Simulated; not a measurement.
# CH₂LiSi (doublet): what the fields show

The calculation's input:

```
crystal:
  periodic: [false, false, false]
  atoms:
    - {symbol: Li, position_ang: [0.147809, -0.119461, 0.224391]}
    - {symbol: C, position_ang: [-1.555269, -0.057683, 1.176825]}
    - {symbol: Si, position_ang: [-2.441991, 0.640934, -0.048406]}
    - {symbol: H, position_ang: [1.892882, -0.581310, -0.817138]}
    - {symbol: H, position_ang: [2.066012, 0.102006, -0.560212]}
basis:
  gaussian: {orbitals: def2-TZVPP}
magnetization: {spin_polarized: true, initial_magnetization: 1}
hamiltonian: {xc: pbe0, dispersion: d4}
output: {orbitals: {seedname: orbitals}}
```

Command:

```sh
dft run in.yaml --threads 2 --pin off --events-out ev --progress --plain --max-ram 4352MiB
```

Geometry: PBE0-D4/def2-TZVP; at this geometry the atoms fall into two loosely joined parts.

Computed with UKS PBE0-D4/def2-TZVPP.

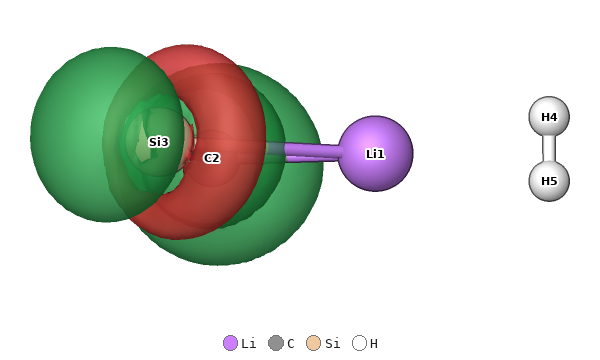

Figure 1. Isosurfaces of the spin density at +0.02 (green) and −0.02 e/Å³ (red), seen from one side.

### Describe the spin distribution.

The unpaired spin (1 electron) lies mostly on C2 (about 0.8) and Si3 (about 0.2), in electrons by Hirshfeld's partition.

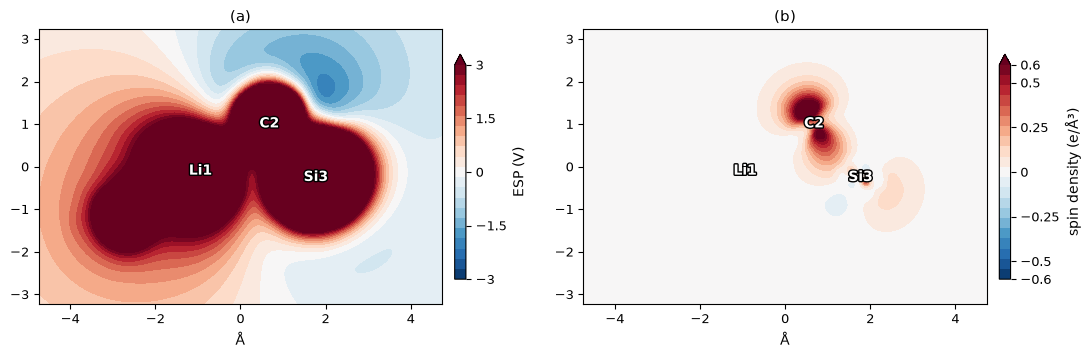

Figure 2. (a) molecular electrostatic potential; (b) spin density on the plane of atoms Li1, C2 and Si3.

### Read the bonding off the picture.

The plane passes through Li, C and Si nuclei. The unpaired spin (1 electron) lies mostly on C2 (about 0.8) and Si3 (about 0.2), in electrons by Hirshfeld's partition. In this plane, outside the dense part of the molecule, the potential is most negative (−2.0 V) near C2.

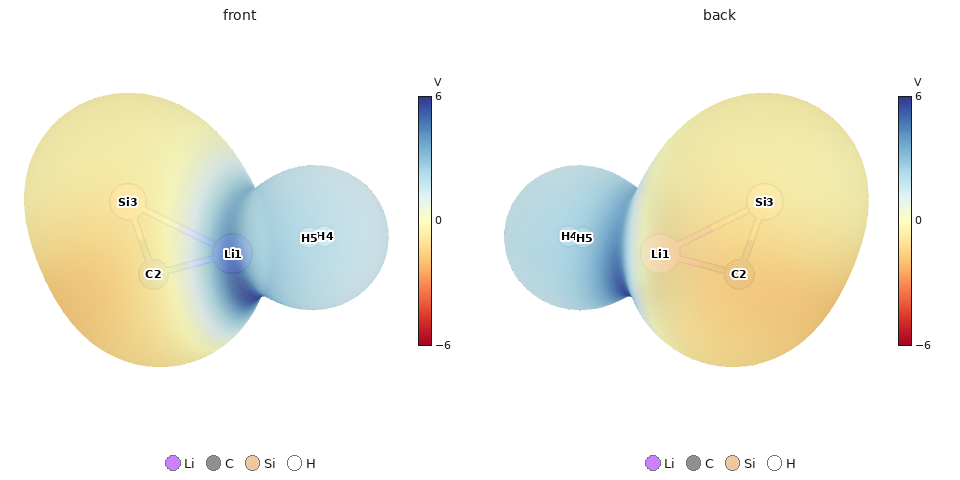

Figure 3. The molecular electrostatic potential painted on the density surface at 0.001 e/bohr³, seen from the front and from behind; red is negative and blue positive.

### Describe the electrostatic potential map.

The most negative region (about −1.6 V) lies over C2 and Si3, the most positive (about +5.5 V) over Li1.

The PBE0-D4/def2-TZVPP run behind this (5 atoms in its input) needed 6 s of wall time on 2 threads of Arm Neoverse V1. The host was shared with other jobs. The program was a development build.
